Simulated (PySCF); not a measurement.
# C6H7F3Ge (SMILES FC(F)=[C](F)[GeH]1[CH2]C=C[CH2]1): what the fields show

| atom | x (Å) | y (Å) | z (Å) |
| --- | --- | --- | --- |
| F | 1.5092 | -0.9559 | 1.5585 |
| C | 2.3500 | -0.8927 | 0.5494 |
| F | 3.5360 | -1.3308 | 0.8798 |
| C | 1.9879 | -0.4290 | -0.6486 |
| F | 2.9188 | -0.4036 | -1.6157 |
| Ge | 0.1906 | 0.2188 | -1.0583 |
| C | -0.3932 | 1.6368 | 0.1751 |
| C | -1.5093 | 0.9694 | 0.9295 |
| C | -1.8869 | -0.2812 | 0.6252 |
| C | -1.2061 | -1.0399 | -0.4798 |
| H | 0.2073 | 0.5780 | -2.5508 |
| H | 0.4233 | 1.9567 | 0.8434 |
| H | -0.7349 | 2.5401 | -0.3571 |
| H | -2.0114 | 1.5169 | 1.7352 |
| H | -2.6990 | -0.7630 | 1.1814 |
| H | -1.9032 | -1.2891 | -1.2974 |
| H | -0.7813 | -1.9945 | -0.1283 |

Geometry: PBE0-D3(BJ)/def2-SVP.

All numbers below come from wB97X-D/def2-SVPD, SCF density, gas phase (PySCF).

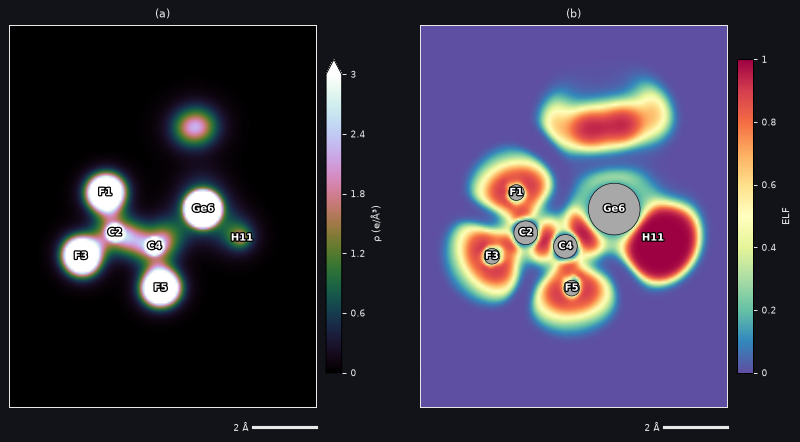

Figure 1. (a) electron density; (b) ELF on the plane of atoms C4, Ge6 and H11. Grey discs cover the atomic cores in the ELF map.

Question: Interpret the plot.

Answer: Atoms in the plane: F, C, Ge and H. C–F (1.31 Å): ρ at the midpoint is about 2.5 e/Å³; the ELF peaks at about 0.85 between the atoms: a shared but strongly polarised pair. C–C (1.33 Å): ρ is about 2.3 e/Å³ halfway; the ELF peaks at about 0.95 between the atoms; a multiple bond. C–Ge (1.95 Å): ρ at the midpoint is about 0.88 e/Å³; the ELF peaks at about 0.95 in the valence shell of C, 0.7 Å from its nucleus, and is about 0.70 at the midpoint. Ge–H (1.54 Å): ρ is about 1 e/Å³ halfway; the ELF climbs to about 1 towards the hydrogen. The ELF also peaks beside F5, F3 and F1, away from the bonds: lone-pair regions.

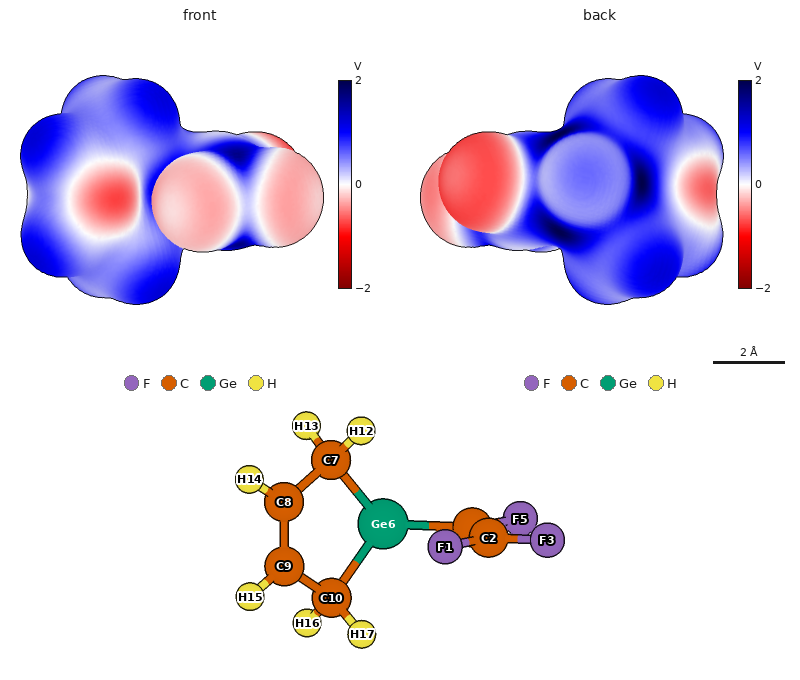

Figure 2. The electrostatic potential painted on the density surface at 0.004 e/bohr³, seen from the front and from behind; the colour scale runs from red (negative) to blue (positive). The bare structure is drawn below in the same view.

Question: Which sites attract a positive test charge, and which a negative one?

Answer: A positive charge is drawn to the negative regions and a negative charge to the positive ones. The most negative region (about −0.8 V) lies over F5, the most positive (about +1.9 V) over Ge6.

Question: How polar is the molecule by this calculation?

Answer: Its dipole moment is 1.91 D.

The TDDFT wB97X-D/def2-SVPD run behind this (17 atoms in its input) took 5.8 min on one thread of Arm Neoverse V2, with a peak memory of 1.3 GiB. The host was shared with other jobs.
